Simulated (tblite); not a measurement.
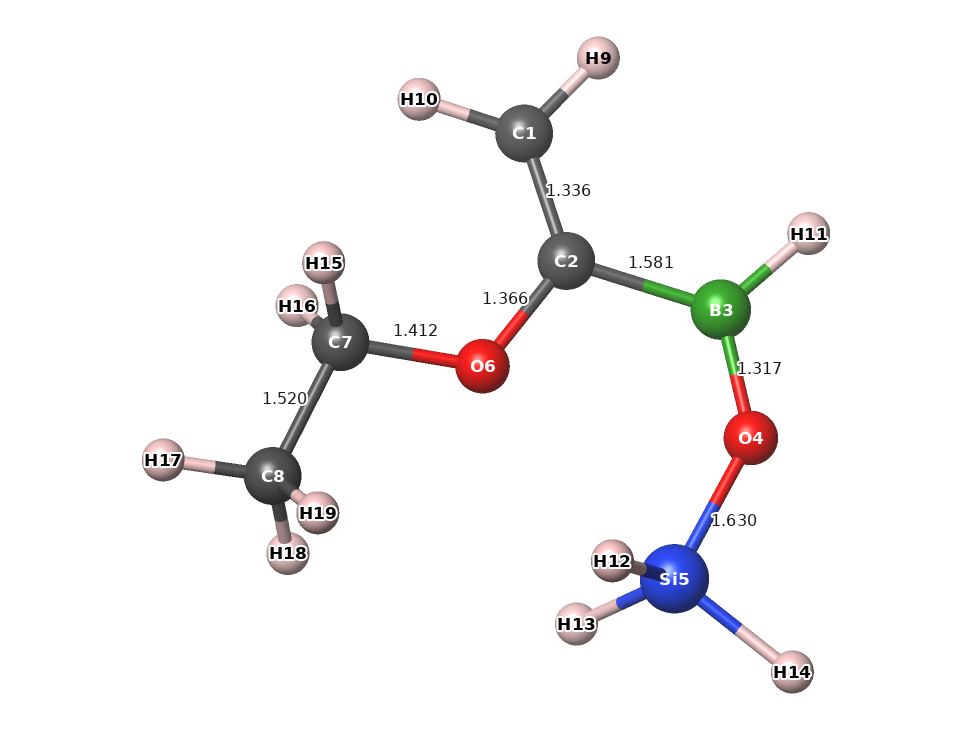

Bond lengths are marked in Å; every bond is drawn as one stick. Computed geometry: GFN2-xTB optimisation. A GFN2-xTB frequency run at this geometry shows a minimum.

Question: Which of the marked bonds are single, double, triple or aromatic?

Answer: C1–C2 double; C2–B3 single; C2–O6 single; B3–O4 single; O4–Si5 single; O6–C7 single; C7–C8 single.

Question: Write the SMILES.

Answer: C=C(BO[SiH3])OCC

Timing: the GFN2-xTB harmonic vibrations run behind this (19 atoms in its input) took 1.2 s of wall time on one thread of Arm Neoverse N1, with a peak memory of 0.18 GiB. The host was shared with other jobs.
